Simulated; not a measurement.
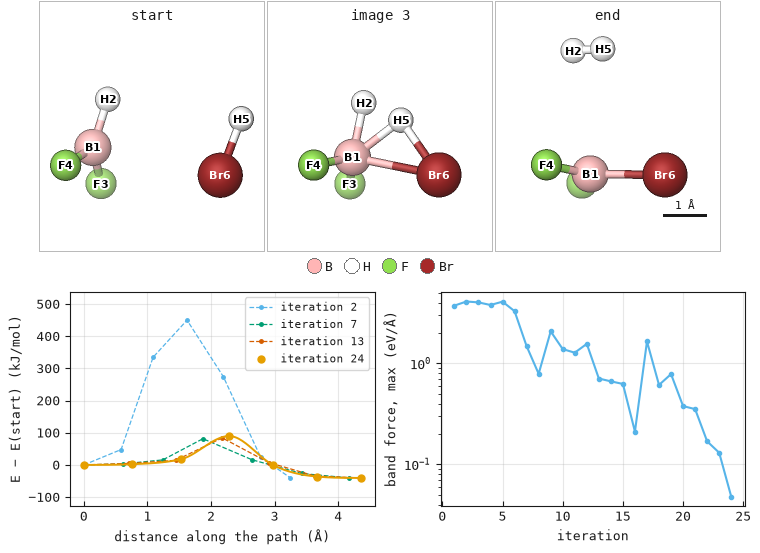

A search for the minimum-energy path of BH₂BrF₂, made up of BHF$_{2}$ and HBr by the nudged elastic band. Images are numbered from 0 (start) to 6 (end). The plot follows the band through its iterations. The picture is a ball-and-stick view, seen at a tilt.

Method: RKS PBE0-D4/def2-SVP. Set-up: 5 movable images; climbing image.

### Did the band converge, and can the barrier be trusted?

The run is converged, with reservations. The band converged in 24 iterations. The largest component of the band force went from 3.7 to 0.048 eV/Å. The climbing image converged on the top of the path. Its curvatures weren't checked. The largest force component is 0.24 eV/Å at the start and 0.46 eV/Å at the end; unless such forces sit on atoms held in place, that end is no minimum, and the barrier measured from it can be far off. The first iteration put the highest image at 575.9 kJ/mol. The energy climbs by 89.7 kJ/mol to image 3 and then falls by 130.1 kJ/mol, so the end point sits at −40.4 kJ/mol.

Limits of the set-up: the start holds two separate molecules, 3.4 Å apart at their closest, whose relative position is a soft coordinate.

Time and hardware: the run behind this (6 atoms in its input) took 1.8 min (wall time) on 4 threads of Arm Neoverse V2. Command: `dft run in.yaml --threads 4 --pin off --events-out ev --progress --plain --max-ram 9574MiB`. The host was shared, and the program was a development build.
